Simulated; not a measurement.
C$_{2}$H$_{7}$NO$_{2}$ (SMILES NC(O)CO)

The calculation's input:

```
crystal:
  periodic: [false, false, false]
  atoms:
    - {symbol: N, position_ang: [-1.141238, 0.912940, 0.002208]}
    - {symbol: C, position_ang: [-0.436680, -0.225068, 0.533541]}
    - {symbol: O, position_ang: [0.377785, 0.061460, 1.655563]}
    - {symbol: C, position_ang: [0.395119, -0.873919, -0.558671]}
    - {symbol: O, position_ang: [1.401600, 0.013920, -1.019218]}
    - {symbol: H, position_ang: [-1.742448, 1.307354, 0.714758]}
    - {symbol: H, position_ang: [-0.478025, 1.638221, -0.247843]}
    - {symbol: H, position_ang: [-1.179560, -0.946174, 0.886356]}
    - {symbol: H, position_ang: [1.188946, 0.457690, 1.316179]}
    - {symbol: H, position_ang: [0.909779, -1.742633, -0.143616]}
    - {symbol: H, position_ang: [-0.252794, -1.204057, -1.376083]}
    - {symbol: H, position_ang: [1.034415, 0.545066, -1.729173]}
basis:
  gaussian: {orbitals: def2-TZVPP}
hamiltonian: {xc: pbe0, dispersion: d4}
output: {orbitals: {seedname: orbitals}}
```

Command:

```sh
dft run in.yaml --threads 4 --pin off --events-out ev --progress --plain --max-ram 10444MiB
```

Geometry: PBE0-D4/def2-TZVP.

Theory: RKS PBE0-D4/def2-TZVPP.

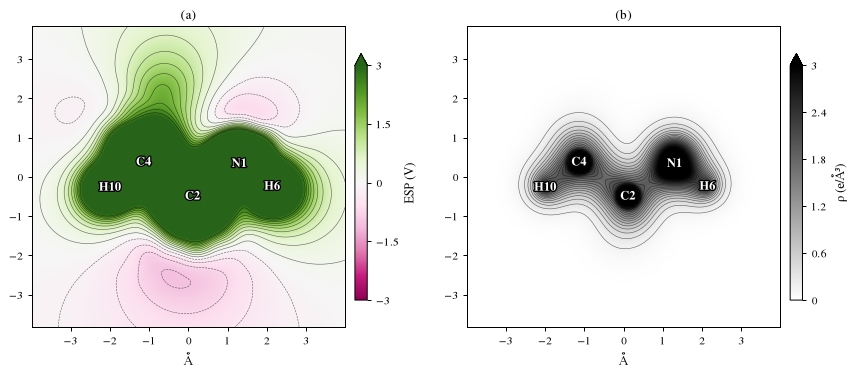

Figure 1. (a) molecular electrostatic potential; (b) total electron density on the plane of atoms N1, C2 and C4.

Question: Describe what can be read from this map.

Answer: Atoms in the plane: N, C and H. C–N (1.44 Å): ρ is about 2 e/Å³ halfway. C–C (1.52 Å): the density is about 1.8 e/Å³ at the midpoint. N–H (1.01 Å): the density is about 2.9 e/Å³ at the midpoint. C–H (1.09 Å): ρ is about 2.1 e/Å³ halfway. In this plane, outside the dense part of the molecule, the potential is most negative (−1.0 V) near O3, which lies off the plane.

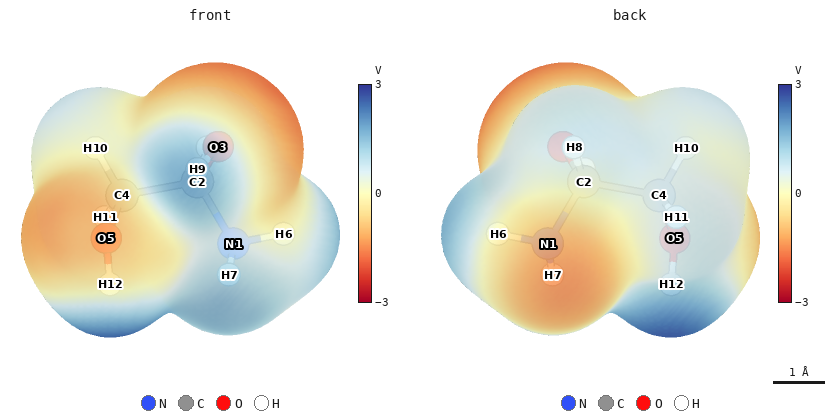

Figure 2. The molecular electrostatic potential painted on the density surface at 0.002 e/bohr³, seen from the front and from behind; red is negative and blue positive.

Question: Which sites attract a positive test charge, and which a negative one?

Answer: A positive charge is drawn to the negative regions and a negative charge to the positive ones. The most negative region (about −1.6 V) lies over O3, the most positive (about +2.5 V) over H12. O3 is a likely acceptor of a hydrogen bond.

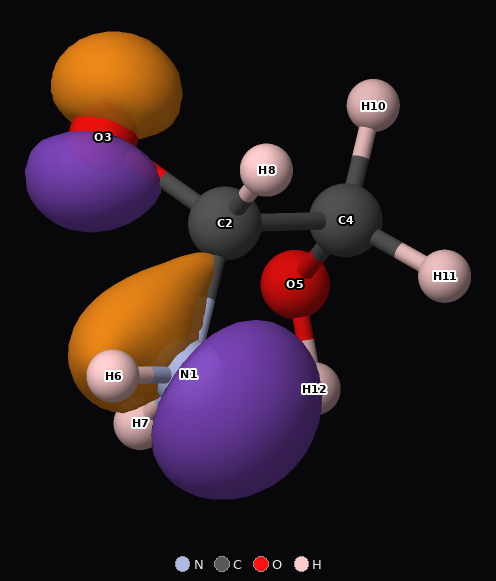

Figure 3. The HOMO at ±0.2 Å⁻³ᐟ² (orange and purple are the two phases), seen at an oblique angle.

Question: What is the character of this orbital?

Answer: It lies mainly on N1 (about 55 %) and O3 (about 25 %). Its energy is −7.32 eV.

The PBE0-D4/def2-TZVPP single point behind this (12 atoms in its input) needed 2.6 s on 4 threads of Arm Neoverse V1. The host was shared with other jobs. The program was a development build.
